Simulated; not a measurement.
# KCl: a single-point run

The task is a single-point run on KCl. The structure is shown as the input types it.

Computed with an electronic-structure code (density functional or hybrid calculation with the settings of its input, plane waves (as first typed), unless a step's input says otherwise).

### Step 1. The structure to begin with

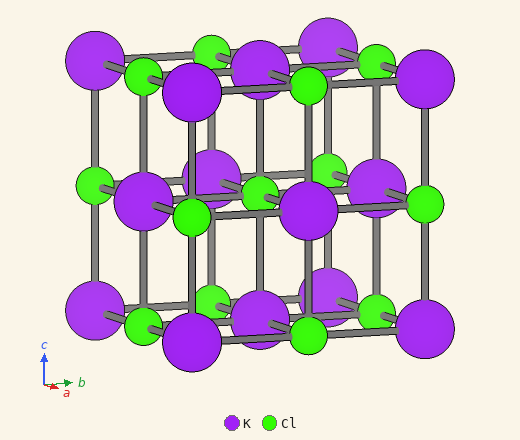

The starting structure, seen slightly off an axis (potassium purple, chlorine green). Atoms on the faces are drawn again on the opposite ones. The cell drawn here is the conventional one, which holds 4 of the cells typed in the input.

Structure file:

```
K Cl
1.0
     0.00000    3.14485    3.14485
     3.14485    0.00000    3.14485
     3.14485    3.14485    0.00000
K Cl
1 1
Direct
  0.00000 0.00000 0.00000
  0.50000 0.50000 0.50000
```

### Step 2. The run

input.yaml

```yaml
crystal:
  lattice:
    - [0.0, 3.1448483172, 3.1448483172]
    - [3.1448483172, 0.0, 3.1448483172]
    - [3.1448483172, 3.1448483172, 0.0]
  atoms:
    - { symbol: K, position: [0.0, 0.0, 0.0] }
    - { symbol: Cl, position: [0.5, 0.5, 0.5] }
kpoints:
  mp_grid: { grid: [6, 6, 6] }
hamiltonian:
  xc: pbesol
scf:
  occupations: { method: fixed }
  n_extra_bands: 4
  mixing: { beta: 5.0 }
  max_iter: 100
output:
  forces: true
  stress: true
  eigenvalues: true
```

Command:

```
$ dft run input.yaml --threads 4 --pin off --max-ram 3686MiB --backend cpu --events-out ev --progress --plain --runs-dir out
```

**Question.** How will this run end, and is anything wrong with its input?

The run ended at the input check. Its message: «invalid value for `scf.mixing.beta`: must be finite and in (0, 1]; got 5»

In the input, scf.mixing.beta is 5.0. The program checks this value's range before starting, and it fails the check.

The cure: delete scf.mixing.beta (the default then holds).

Run time: the run behind this (2 atoms in its input) lasted 0.04 s of wall time on 4 threads (processor not recorded). The program was a development build.
